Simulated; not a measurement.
# C$_{2}$H$_{6}$AlFO: what the fields show

```yaml
atoms:
  - { symbol: O, position_ang: [-1.3665, -0.2568, 0.5649] }
  - { symbol: C, position_ang: [-0.6109, 0.8943, 1.2209] }
  - { symbol: Al, position_ang: [0.6231, -0.5270, 0.6961] }
  - { symbol: C, position_ang: [0.9154, -0.3879, -1.2980] }
  - { symbol: F, position_ang: [-0.2772, 0.2409, -1.8066] }
  - { symbol: H, position_ang: [-1.4182, -0.0304, -0.3990] }
  - { symbol: H, position_ang: [-0.7620, 1.8220, 0.6375] }
  - { symbol: H, position_ang: [-1.0232, 1.0053, 2.2402] }
  - { symbol: H, position_ang: [1.1983, -1.6948, 1.6199] }
  - { symbol: H, position_ang: [1.7716, 0.2402, -1.6287] }
  - { symbol: H, position_ang: [1.0149, -1.3627, -1.8265] }
```

These are results of an electronic-structure code, RKS PBE/def2-SVP, not measurements.

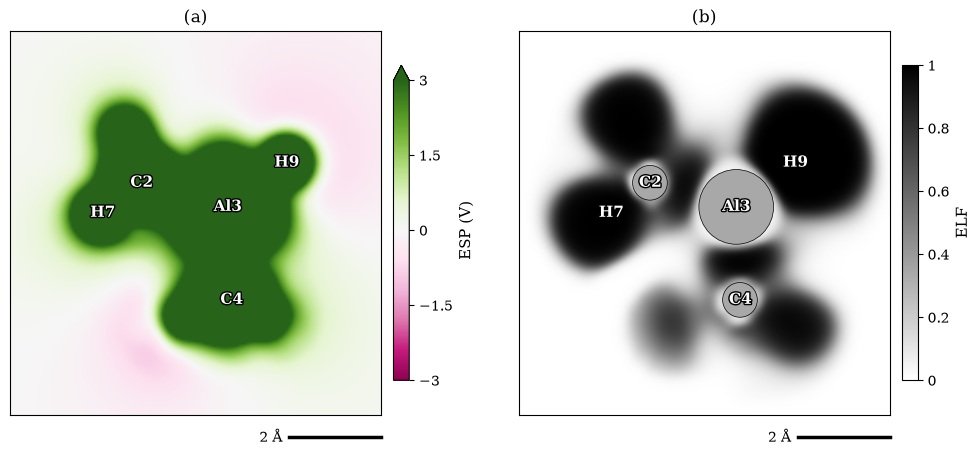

Figure 1. (a) molecular electrostatic potential; (b) ELF on the plane of atoms C4, Al3 and H9. Grey discs cover the atomic cores in the ELF map.

### Read the bonding off the picture.

The plane passes through C, Al and H nuclei.
C–Al (1.95 Å): the ELF peaks at about 0.90 between the atoms: a polar covalent bond.
C–Al (2.02 Å): the ELF peaks at about 1 between the atoms; a polar covalent bond.
C–H (1.11 Å): the ELF climbs to about 1 towards the hydrogen, as it does in any bond to H (an ordinary covalent bond to hydrogen).
In this plane, outside the dense part of the molecule, the potential is most negative (−0.8 V) near F5, which lies off the plane.

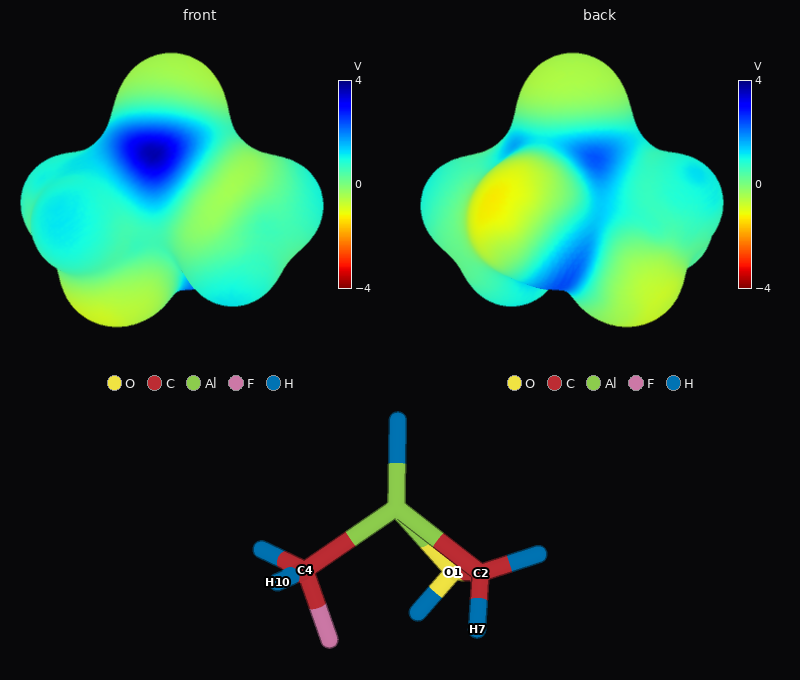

Figure 2. The molecular electrostatic potential painted on the density surface at 0.004 e/bohr³, seen from the front and from behind; red is negative and blue positive. The bare structure is drawn below in the same view.

### Which sites attract a positive test charge, and which a negative one?

A positive charge is drawn to the negative regions and a negative charge to the positive ones. The most negative region (about −1.2 V) lies over O1, the most positive (about +3.5 V) over Al3. O1 is a likely acceptor of a hydrogen bond.

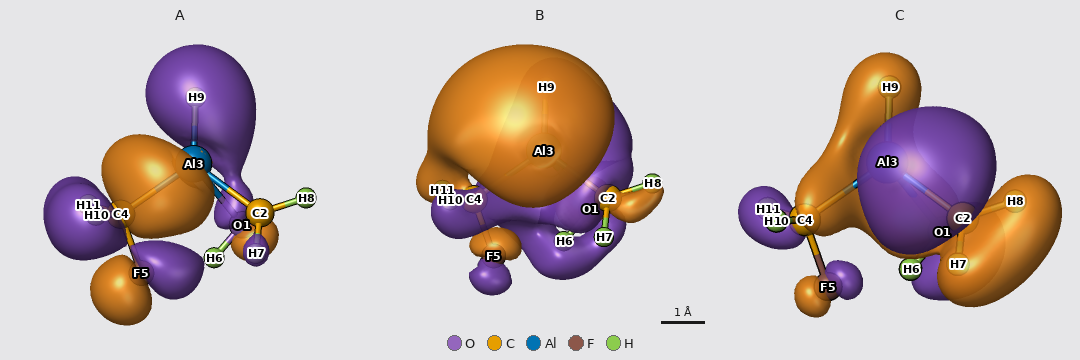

Figure 3. Three frontier orbitals at ±0.06 Å⁻³ᐟ² (orange and purple are the two phases), in no order.

### Which picture is the HOMO−1, the HOMO and the LUMO?

A is the HOMO−1 (−6.36 eV). Its weight (Hirshfeld) is mainly on C4 (about 35 %), F5 (about 20 %), Al3 (about 20 %) and H9 (about 15 %). C is the HOMO (−5.78 eV). By Hirshfeld shares it lies mainly on C2 (about 40 %), O1 (about 25 %) and Al3 (about 20 %). B is the LUMO (−0.96 eV). It lies mainly on Al3 (about 60 %), C4 (about 10 %), O1 (about 10 %) and C2 (about 5 %).

### What is the HOMO–LUMO gap?

4.82 eV between the orbital energies.

Timing: the PBE/def2-SVP relaxation behind this (11 atoms in its input) needed 34 s (wall time) on 2 threads of Intel Xeon Platinum 8488C (Sapphire Rapids), with a peak memory of 0.17 GiB. The command was `dft run input.yaml --threads 2 --pin off --max-ram 3072MiB --backend cpu --events-out ev --progress --plain --runs-dir out`. The host was shared, so the time is rough. The program was a development build.
